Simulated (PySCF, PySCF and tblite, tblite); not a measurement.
# C₄H₆: conformers and averaged spectra

Which conformers does C₄H₆ (`C=CC=C`) populate, and what do their averaged NMR parameters look like?

Computed with tblite 0.8.0 (tight binding) and PySCF 2.14.0 (DFT, with response routines of our own); each step states its level. Atoms count from 0 throughout.

### Step 1. The starting structure

10 atoms, charge 0, multiplicity 1; geometry from: MMFF94s geometry.

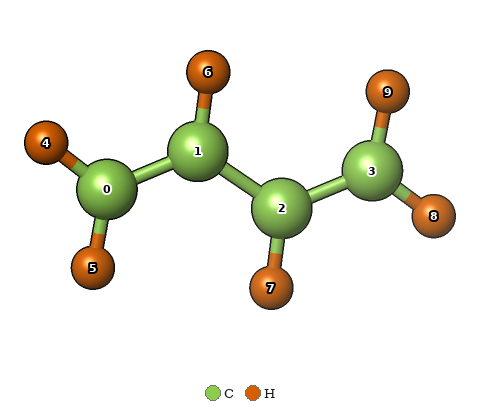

The starting geometry (carbon green, hydrogen orange), atoms numbered.

### Step 2. GFN2-xTB relaxation, conformer 1

Job settings and geometry (Å):

```
{"job": {"xc": "GFN2-xTB", "basis": "xTB", "kind": "relax"}, "charge": 0, "multiplicity": 1}
C      1.767000    -0.155400    -0.520600
C      0.578300    -0.409000     0.054400
C     -0.575000     0.409500    -0.114800
C     -1.760100     0.159700     0.457300
H      2.610400    -0.804600    -0.346600
H      1.898500     0.703100    -1.173100
H      0.494900    -1.283400     0.703700
H     -0.489000     1.290800    -0.757100
H     -2.607500     0.799300     0.301300
H     -1.908700    -0.705300     1.121000
```

Run with:

```console
$ OMP_NUM_THREADS=1 python ens_run.py task.json out
```

This one command runs the whole study; its stages follow in the order run.

Output:

```text
step      E/eV     max force
  0    -314.32774    1.350
  1    -314.35128    0.783
  2    -314.35935    0.214
  3    -314.36147    0.123
  4    -314.36286    0.083
  5    -314.36354    0.069
  6    -314.36401    0.078
  7    -314.36449    0.075
  8    -314.36469    0.037
  9    -314.36469    0.037
 10    -314.36474    0.043
 11    -314.36479    0.032
 12    -314.36489    0.024
 13    -314.36492    0.018
 14    -314.36495    0.020
 15    -314.36498    0.018
 16    -314.36501    0.014
 17    -314.36502    0.014
 18    -314.36503    0.008
 19    -314.36503    0.007
 20    -314.36504    0.005
 21    -314.36504    0.002
```

The energy fell by 0.037 eV, and the atoms moved 0.02 Å (root mean square).

GFN2-xTB relaxation, conformer 2:

Job settings and geometry (Å):

```
{"job": {"xc": "GFN2-xTB", "basis": "xTB", "kind": "relax"}, "charge": 0, "multiplicity": 1}
C     -1.307200     0.898900     0.097800
C     -0.763700    -0.247500     0.476100
C      0.443900    -0.827900    -0.085800
C      1.543700    -0.130200    -0.395100
H     -2.230800     1.254700     0.571700
H     -0.891600     1.512900    -0.690800
H     -1.245900    -0.843500     1.252100
H      0.426500    -1.897700    -0.232800
H      2.417900    -0.646800    -0.794700
H      1.616200     0.931700    -0.221000
```

Output:

```text
step      E/eV     max force
  0    -314.22863    0.898
  1    -314.24193    0.628
  2    -314.24800    0.177
  3    -314.24958    0.123
  4    -314.25061    0.067
  5    -314.25108    0.063
  6    -314.25174    0.083
  7    -314.25241    0.123
  8    -314.25295    0.073
  9    -314.25334    0.053
 10    -314.25382    0.071
 11    -314.25474    0.137
 12    -314.25627    0.205
 13    -314.25828    0.217
 14    -314.26021    0.147
 15    -314.26158    0.110
 16    -314.26262    0.113
 17    -314.26369    0.104
 18    -314.26448    0.076
 19    -314.26498    0.061
 20    -314.26537    0.061
 21    -314.26577    0.066
 22    -314.26614    0.049
 23    -314.26642    0.044
 24    -314.26668    0.048
 25    -314.26704    0.062
 26    -314.26759    0.081
 27    -314.26825    0.100
 28    -314.26894    0.107
 29    -314.26962    0.097
 30    -314.27025    0.071
 31    -314.27074    0.059
 32    -314.27108    0.047
 33    -314.27138    0.046
 34    -314.27170    0.052
 35    -314.27206    0.050
 36    -314.27233    0.030
 37    -314.27233    0.030
 38    -314.27241    0.025
 39    -314.27253    0.034
 40    -314.27256    0.022
 41    -314.27260    0.025
 42    -314.27266    0.019
 43    -314.27269    0.016
 44    -314.27272    0.016
 45    -314.27274    0.017
 46    -314.27276    0.015
 47    -314.27277    0.008
 48    -314.27278    0.005
 49    -314.27278    0.006
 50    -314.27279    0.008
 51    -314.27279    0.007
 52    -314.27279    0.005
 53    -314.27280    0.005
 54    -314.27280    0.005
 55    -314.27280    0.005
 56    -314.27280    0.002
```

The energy fell by 0.044 eV, and the atoms moved 0.21 Å (root mean square).

### Step 3. DFT optimisation, start 1: PBE0-D3(BJ)/def2-SVP

Job settings and geometry (Å):

```
{"job": {"kind": "geom", "xc": "PBE0", "basis": "def2-SVP", "d3": "d3bj", "grid": 1, "maxiter": 40}, "charge": 0, "multiplicity": 1}
C      1.758777    -0.159169    -0.515391
C      0.588796    -0.411636     0.061087
C     -0.586954     0.412882    -0.115604
C     -1.550749     0.525236     0.791770
H      2.618190    -0.790007    -0.366103
H      1.896814     0.693317    -1.160706
H      0.472904    -1.273686     0.705650
H     -0.652125     0.954467    -1.050709
H     -2.415197     1.147069     0.634215
H     -1.506593    -0.005120     1.729283
```

Output:

```text
step      E/eV     max force
  0     -4236.29460   0.6241
  1     -4236.38866   0.2281
  2     -4236.40780   0.5277
  3     -4236.42329   0.1813
  4     -4236.42772   0.1073
  5     -4236.42849   0.1795
  6     -4236.42916   0.0242
```

Wall time 12 s (1 thread of Arm Neoverse V2, shared host); peak memory 0.34 GiB.

Relaxing gained 0.135 eV and moved the atoms by 0.25 Å on average (rms).

### Step 4. DFT optimisation, start 2: PBE0-D3(BJ)/def2-SVP

Job settings and geometry (Å):

```
{"job": {"kind": "geom", "xc": "PBE0", "basis": "def2-SVP", "d3": "d3bj", "grid": 1, "maxiter": 40}, "charge": 0, "multiplicity": 1}
C     -1.261448     0.927330     0.167393
C     -0.802362    -0.289538     0.435145
C      0.466286    -0.838209    -0.019135
C      1.500026    -0.134995    -0.466528
H     -2.213605     1.266717     0.537535
H     -0.710607     1.625663    -0.439254
H     -1.408809    -0.965323     1.025669
H      0.547820    -1.916493     0.043156
H      2.411262    -0.610669    -0.786349
H      1.480320     0.940172    -0.520160
```

Output:

```text
step      E/eV     max force
  0     -4236.24116   0.6535
  1     -4236.28698   0.1735
  2     -4236.28468   0.1340
  3     -4236.28816   0.0232
```

Wall time 7.1 s (1 thread of Arm Neoverse V2, shared host); peak memory 0.34 GiB.

Relaxing gained 0.047 eV and moved the atoms by 0.08 Å on average (rms).

### Step 5. Shieldings, conformer 1: PBE0/pcSseg-1

Job settings and geometry (Å):

```
{"job": {"xc": "PBE0", "basis": "pcSseg-1", "kind": "nmr", "pop": true}, "charge": 0, "multiplicity": 1}
C      1.751032    -0.230651    -0.603620
C      0.651667    -0.307479     0.159018
C     -0.529321     0.521936    -0.020181
C     -1.625350     0.450903     0.747748
H      2.615809    -0.874692    -0.428862
H      1.819054     0.482877    -1.430772
H      0.617126    -1.033632     0.979504
H     -0.495591     1.246645    -0.841998
H     -2.488343     1.098106     0.575964
H     -1.692219    -0.260662     1.576692
```

Output:

```text
coarse grid: 8064 points
cycle   1  E = -155.7224488812  dE =  2.841e-01  |g| = 2.968e-01  |ddm| = 2.716e+00
cycle   2  E = -155.7265243253  dE = -4.075e-03  |g| = 2.808e-01  |ddm| = 5.016e-01
cycle   3  E = -155.7480481977  dE = -2.152e-02  |g| = 2.186e-02  |ddm| = 2.469e-01
cycle   4  E = -155.7480187637  dE =  2.943e-05  |g| = 2.478e-02  |ddm| = 3.397e-02
cycle   5  E = -155.7481746061  dE = -1.558e-04  |g| = 1.374e-03  |ddm| = 1.849e-02
cycle   6  E = -155.7481750380  dE = -4.319e-07  |g| = 1.206e-04  |ddm| = 1.471e-03
final grid: 77064 points
cycle   7  E = -155.7732404638  dE = -1.846e-05  |g| = 5.925e-03  |ddm| = 2.237e-02
cycle   8  E = -155.7732408007  dE = -3.369e-07  |g| = 5.847e-03  |ddm| = 9.742e-03
cycle   9  E = -155.7732500547  dE = -9.254e-06  |g| = 7.598e-04  |ddm| = 5.102e-03
cycle  10  E = -155.7732501994  dE = -1.447e-07  |g| = 1.162e-04  |ddm| = 6.353e-04
cycle  11  E = -155.7732502027  dE = -3.340e-09  |g| = 8.845e-06  |ddm| = 7.975e-05
cycle  12  E = -155.7732502027  dE = -1.785e-11  |g| = 6.397e-07  |ddm| = 1.235e-05
converged SCF energy = -155.7732502027

GIAO shielding tensors (ppm)
atom      isotropic    diamagn.    paramagn.     s11        s22        s33       span
  0 C       58.416     254.390    -195.974    -50.555     68.036    157.766    208.321
  1 C       38.105     255.315    -217.210    -76.747     44.829    146.234    222.981
  2 C       38.112     255.311    -217.199    -76.734     44.833    146.237    222.971
  3 C       58.420     254.428    -196.007    -50.543     68.036    157.767    208.310
  4 H       25.862      29.212      -3.350     23.583     25.153     28.849      5.267
  5 H       25.804      30.699      -4.895     23.016     25.282     29.115      6.098
  6 H       24.830      31.944      -7.114     22.364     23.978     28.149      5.786
  7 H       24.830      31.896      -7.066     22.365     23.978     28.149      5.784
  8 H       25.862      29.204      -3.341     23.584     25.154     28.849      5.266
  9 H       25.805      30.750      -4.945     23.017     25.282     29.114      6.097
```

Run time: 4.4 s. Hardware: 1 thread of Arm Neoverse V2, shared host; peak memory 0.46 GiB.

In short: HOMO -6.81 eV, LUMO -0.87 eV; dipole 0.00 D.

### Step 6. Single-point energy, conformer 1: PBE0/def2-TZVP

Changed since step 5:

```diff
@@ -1,2 +1,2 @@
-{"job": {"xc": "PBE0", "basis": "pcSseg-1", "kind": "nmr", "pop": true}, "charge": 0, "multiplicity": 1}
+{"job": {"xc": "PBE0", "basis": "def2-TZVP", "kind": "sp"}, "charge": 0, "multiplicity": 1}
 C      1.751032    -0.230651    -0.603620
```

Output:

```text
coarse grid: 8064 points
cycle   1  E = -155.8281006141  dE =  2.776e-01  |g| = 3.250e-01  |ddm| = 2.218e+00
cycle   2  E = -155.8301401869  dE = -2.040e-03  |g| = 3.176e-01  |ddm| = 4.698e-01
cycle   3  E = -155.8573764050  dE = -2.724e-02  |g| = 3.069e-02  |ddm| = 2.681e-01
cycle   4  E = -155.8573572807  dE =  1.912e-05  |g| = 3.265e-02  |ddm| = 3.736e-02
cycle   5  E = -155.8576239227  dE = -2.666e-04  |g| = 1.484e-03  |ddm| = 1.968e-02
cycle   6  E = -155.8576244327  dE = -5.100e-07  |g| = 2.464e-04  |ddm| = 1.740e-03
final grid: 77064 points
cycle   7  E = -155.8479646971  dE = -3.873e-05  |g| = 6.136e-03  |ddm| = 7.679e-02
cycle   8  E = -155.8479646723  dE =  2.485e-08  |g| = 6.021e-03  |ddm| = 9.594e-03
cycle   9  E = -155.8479742910  dE = -9.619e-06  |g| = 7.473e-04  |ddm| = 4.608e-03
cycle  10  E = -155.8479744137  dE = -1.227e-07  |g| = 2.972e-04  |ddm| = 6.361e-04
cycle  11  E = -155.8479744354  dE = -2.170e-08  |g| = 1.504e-05  |ddm| = 1.835e-04
cycle  12  E = -155.8479744354  dE = -5.207e-11  |g| = 1.641e-06  |ddm| = 1.997e-05
converged SCF energy = -155.8479744354
```

Run time: 3.6 s. Hardware: 1 thread of Arm Neoverse V2, shared host; peak memory 0.67 GiB.

This run: HOMO -6.80 eV, LUMO -0.90 eV; dipole 0.00 D.

### Step 7. Shieldings, conformer 2: PBE0/pcSseg-1

Job settings and geometry (Å):

```
{"job": {"xc": "PBE0", "basis": "pcSseg-1", "kind": "nmr", "pop": false}, "charge": 0, "multiplicity": 1}
C     -1.297531     0.926729     0.142697
C     -0.796761    -0.276382     0.452359
C      0.464709    -0.837674    -0.041650
C      1.535078    -0.138085    -0.440469
H     -2.240790     1.273823     0.572208
H     -0.788479     1.599731    -0.554859
H     -1.376376    -0.926202     1.119254
H      0.522183    -1.932827    -0.058888
H      2.431888    -0.640305    -0.812243
H      1.554963     0.955848    -0.400936
```

Output:

```text
coarse grid: 8064 points
cycle   1  E = -155.7170596475  dE =  2.775e-01  |g| = 3.038e-01  |ddm| = 2.716e+00
cycle   2  E = -155.7199123209  dE = -2.853e-03  |g| = 2.962e-01  |ddm| = 5.141e-01
cycle   3  E = -155.7434907663  dE = -2.358e-02  |g| = 1.050e-02  |ddm| = 2.487e-01
cycle   4  E = -155.7435081386  dE = -1.737e-05  |g| = 7.156e-03  |ddm| = 1.814e-02
cycle   5  E = -155.7435176389  dE = -9.500e-06  |g| = 4.169e-03  |ddm| = 9.197e-03
cycle   6  E = -155.7435220589  dE = -4.420e-06  |g| = 1.811e-04  |ddm| = 3.212e-03
final grid: 77064 points
cycle   7  E = -155.7678244074  dE = -1.488e-05  |g| = 5.736e-03  |ddm| = 1.833e-02
cycle   8  E = -155.7678242511  dE =  1.563e-07  |g| = 5.833e-03  |ddm| = 9.481e-03
cycle   9  E = -155.7678334049  dE = -9.154e-06  |g| = 7.183e-04  |ddm| = 4.961e-03
cycle  10  E = -155.7678335295  dE = -1.246e-07  |g| = 1.681e-04  |ddm| = 6.421e-04
cycle  11  E = -155.7678335367  dE = -7.239e-09  |g| = 1.658e-05  |ddm| = 1.466e-04
cycle  12  E = -155.7678335368  dE = -6.389e-11  |g| = 5.262e-06  |ddm| = 2.754e-05
converged SCF energy = -155.7678335368

GIAO shielding tensors (ppm)
atom      isotropic    diamagn.    paramagn.     s11        s22        s33       span
  0 C       62.257     255.725    -193.468    -49.607     68.818    167.560    217.167
  1 C       41.446     255.338    -213.892    -80.804     49.747    155.396    236.200
  2 C       41.440     255.336    -213.896    -80.802     49.724    155.399    236.201
  3 C       62.266     255.725    -193.459    -49.596     68.835    167.558    217.155
  4 H       25.903      29.168      -3.264     23.655     25.118     28.937      5.282
  5 H       25.370      31.831      -6.461     22.689     24.617     28.804      6.116
  6 H       24.957      30.514      -5.557     23.065     24.038     27.768      4.703
  7 H       24.958      30.511      -5.553     23.065     24.038     27.770      4.705
  8 H       25.903      29.163      -3.260     23.655     25.117     28.937      5.282
  9 H       25.370      31.832      -6.461     22.689     24.617     28.804      6.115
```

It took 3.7 s on 1 thread of Arm Neoverse V2, shared host; peak memory 0.47 GiB.

In short: HOMO -6.85 eV, LUMO -0.96 eV; dipole 0.06 D.

### Step 8. Single-point energy, conformer 2: PBE0/def2-TZVP

Changed since step 7:

```diff
@@ -1,2 +1,2 @@
-{"job": {"xc": "PBE0", "basis": "pcSseg-1", "kind": "nmr", "pop": false}, "charge": 0, "multiplicity": 1}
+{"job": {"xc": "PBE0", "basis": "def2-TZVP", "kind": "sp"}, "charge": 0, "multiplicity": 1}
 C     -1.297531     0.926729     0.142697
```

Output:

```text
coarse grid: 8064 points
cycle   1  E = -155.8215657321  dE =  2.717e-01  |g| = 3.323e-01  |ddm| = 2.213e+00
cycle   2  E = -155.8216292899  dE = -6.356e-05  |g| = 3.364e-01  |ddm| = 4.923e-01
cycle   3  E = -155.8519549557  dE = -3.033e-02  |g| = 1.502e-02  |ddm| = 2.871e-01
cycle   4  E = -155.8520035005  dE = -4.854e-05  |g| = 7.338e-03  |ddm| = 1.962e-02
cycle   5  E = -155.8520141993  dE = -1.070e-05  |g| = 3.217e-03  |ddm| = 7.155e-03
cycle   6  E = -155.8520167332  dE = -2.534e-06  |g| = 6.569e-04  |ddm| = 2.250e-03
final grid: 77064 points
cycle   7  E = -155.8422187300  dE = -3.266e-05  |g| = 5.985e-03  |ddm| = 4.270e-02
cycle   8  E = -155.8422182391  dE =  4.909e-07  |g| = 6.075e-03  |ddm| = 8.897e-03
cycle   9  E = -155.8422277605  dE = -9.521e-06  |g| = 5.667e-04  |ddm| = 4.456e-03
cycle  10  E = -155.8422278091  dE = -4.854e-08  |g| = 3.581e-04  |ddm| = 5.552e-04
cycle  11  E = -155.8422278427  dE = -3.365e-08  |g| = 3.856e-05  |ddm| = 2.469e-04
cycle  12  E = -155.8422278431  dE = -3.567e-10  |g| = 5.846e-06  |ddm| = 4.470e-05
converged SCF energy = -155.8422278431
```

Run time: 3.7 s. Hardware: 1 thread of Arm Neoverse V2, shared host; peak memory 0.67 GiB.

In short: HOMO -6.84 eV, LUMO -1.01 eV; dipole 0.10 D.

### Step 9. Boltzmann average: properties at PBE0/pcSseg-1

Job settings and geometry (Å):

```
{"job": {"study": "conf", "smiles": "C=CC=C", "search": {"seed": 2622, "n_embed": 90, "ff_keep": 14, "window": 4.0, "nmax": 5, "temps": [200, 250, 298.15, 350, 400], "t_ref": 298.15, "order": 0.0005, "geom": true}, "level": {"nmr": {"xc": "PBE0", "basis": "pcSseg-1"}, "sp": {"xc": "PBE0", "basis": "def2-TZVP"}}, "kind": "conf"}, "charge": 0, "multiplicity": 1}
C      1.751032    -0.230651    -0.603620
C      0.651667    -0.307479     0.159018
C     -0.529321     0.521936    -0.020181
C     -1.625350     0.450903     0.747748
H      2.615809    -0.874692    -0.428862
H      1.819054     0.482877    -1.430772
H      0.617126    -1.033632     0.979504
H     -0.495591     1.246645    -0.841998
H     -2.488343     1.098106     0.575964
H     -1.692219    -0.260662     1.576692
```

Output:

```text
conformer  sym    E(xTB)   E(DFT)   G(298.15 K)  weight  dipole/D
    1     C2h     0.000    0.000    0.000   0.9920    0.004
    2     C2      2.336    3.492    2.859   0.0080    0.097

mean shielding (ppm) by class
class atoms           200 K      250 K   298.15 K      350 K      400 K
  0 C  0,3            58.42     58.428     58.449     58.489     58.546
  1 C  1,2            38.11     38.117     38.135      38.17     38.219
  2 H  4,8           25.862     25.862     25.862     25.863     25.863
  3 H  5,9           25.804     25.803     25.801     25.797      25.79
  4 H  6,7            24.83     24.831     24.831     24.833     24.835
```

The search (ETKDG and KDG, MMFF94s, GFN2-xTB) embedded 90 structures, kept 2 distinct ones after the force field and 2 after xTB; 2 were carried on (window 4.0 kcal/mol at the search's own energies). Energies: PBE0/def2-TZVP with D3(BJ).

Conformer by conformer (298 K):

```
no.  group  mirror pair  ΔE xTB  ΔE DFT    ΔG  weight (%)  μ (D)  C0–C1–C2–C3 (°)      A, B, C (GHz)
  1    C2h           no    0.00    0.00  0.00        99.2   0.00             -180  42.05, 4.42, 4.00
  2     C2          yes    2.34    3.49  2.86         0.8   0.10               27  21.39, 5.63, 4.53
```

Energies in kcal/mol. ΔG holds xTB vibrations and rotation, symmetry numbers and mirror pairs.

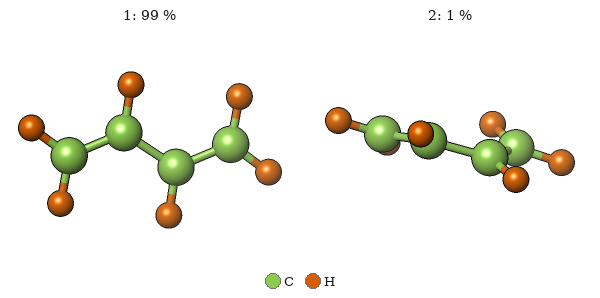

The conformers with their weights.

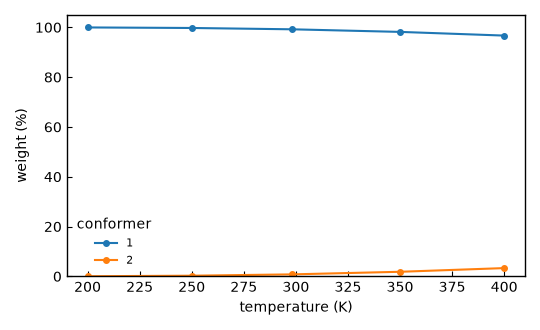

Weights against temperature.

Other ways of weighting, at the same temperature:

```
                                  scheme    1   2  mean μ (D)
                         DFT free energy   99   1        0.01
            DFT energy, symmetry counted   99   1        0.01
                        DFT energy alone  100   0        0.00
            xTB energy, symmetry counted   96   4        0.01
                         xTB free energy   95   5        0.01
                   lowest conformer only  100   0        0.00
                           equal weights   50  50        0.05
conformers found from three starts alone  100   0        0.00
```

Shifts against references run at the same level ($^{13}$C TMS 184.4, $^{1}$H TMS 31.27 ppm of shielding), by class of atoms, at 298 K:

```
 atoms                         environment  no. 1  no. 2  average
C1, C2                           alkene CH  146.3  143.0    146.3
C0, C3                terminal =CH2 carbon  126.0  122.1    126.0
H6, H7            hydrogen on an alkene CH   6.44   6.31     6.44
H5, H9  hydrogen on a terminal =CH2 carbon   5.46   5.90     5.47
H4, H8  hydrogen on a terminal =CH2 carbon   5.41   5.36     5.41
```

Effective distances for nuclear Overhauser effects, ⟨r⁻⁶⟩^(−1/6) over all pairs of two classes (Å): H4···H5 2.09; H5···H6 2.70; H4···H6 2.72.

### Step 10. Shieldings, conformer 1: PBE0/pcSseg-1

Job settings and geometry (Å):

```
{"job": {"xc": "PBE0", "basis": "pcSseg-1", "kind": "nmr", "pop": false}, "charge": 0, "multiplicity": 1}
C      1.751032    -0.230651    -0.603620
C      0.651667    -0.307479     0.159018
C     -0.529321     0.521936    -0.020181
C     -1.625350     0.450903     0.747748
H      2.615809    -0.874692    -0.428862
H      1.819054     0.482877    -1.430772
H      0.617126    -1.033632     0.979504
H     -0.495591     1.246645    -0.841998
H     -2.488343     1.098106     0.575964
H     -1.692219    -0.260662     1.576692
```

Output:

```text
coarse grid: 8064 points
cycle   1  E = -155.7224488812  dE =  2.841e-01  |g| = 2.968e-01  |ddm| = 2.716e+00
cycle   2  E = -155.7265243253  dE = -4.075e-03  |g| = 2.808e-01  |ddm| = 5.016e-01
cycle   3  E = -155.7480481977  dE = -2.152e-02  |g| = 2.186e-02  |ddm| = 2.469e-01
cycle   4  E = -155.7480187637  dE =  2.943e-05  |g| = 2.478e-02  |ddm| = 3.397e-02
cycle   5  E = -155.7481746061  dE = -1.558e-04  |g| = 1.374e-03  |ddm| = 1.849e-02
cycle   6  E = -155.7481750380  dE = -4.319e-07  |g| = 1.206e-04  |ddm| = 1.471e-03
final grid: 77064 points
cycle   7  E = -155.7732404638  dE = -1.846e-05  |g| = 5.925e-03  |ddm| = 2.237e-02
cycle   8  E = -155.7732408007  dE = -3.369e-07  |g| = 5.847e-03  |ddm| = 9.742e-03
cycle   9  E = -155.7732500547  dE = -9.254e-06  |g| = 7.598e-04  |ddm| = 5.102e-03
cycle  10  E = -155.7732501994  dE = -1.447e-07  |g| = 1.162e-04  |ddm| = 6.353e-04
cycle  11  E = -155.7732502027  dE = -3.340e-09  |g| = 8.845e-06  |ddm| = 7.975e-05
cycle  12  E = -155.7732502027  dE = -1.785e-11  |g| = 6.397e-07  |ddm| = 1.235e-05
converged SCF energy = -155.7732502027

GIAO shielding tensors (ppm)
atom      isotropic    diamagn.    paramagn.     s11        s22        s33       span
  0 C       58.416     254.390    -195.974    -50.555     68.036    157.766    208.321
  1 C       38.105     255.315    -217.210    -76.747     44.829    146.234    222.981
  2 C       38.112     255.311    -217.199    -76.734     44.833    146.237    222.971
  3 C       58.420     254.428    -196.007    -50.543     68.036    157.767    208.310
  4 H       25.862      29.212      -3.350     23.583     25.153     28.849      5.267
  5 H       25.804      30.699      -4.895     23.016     25.282     29.115      6.098
  6 H       24.830      31.944      -7.114     22.364     23.978     28.149      5.786
  7 H       24.830      31.896      -7.066     22.365     23.978     28.149      5.784
  8 H       25.862      29.204      -3.341     23.584     25.154     28.849      5.266
  9 H       25.805      30.750      -4.945     23.017     25.282     29.114      6.097
```

It took 3.7 s on 1 thread of Arm Neoverse V2, shared host; peak memory 0.47 GiB.

This run: HOMO -6.81 eV, LUMO -0.87 eV; dipole 0.00 D.

(Part 1 of 3 ends here.)
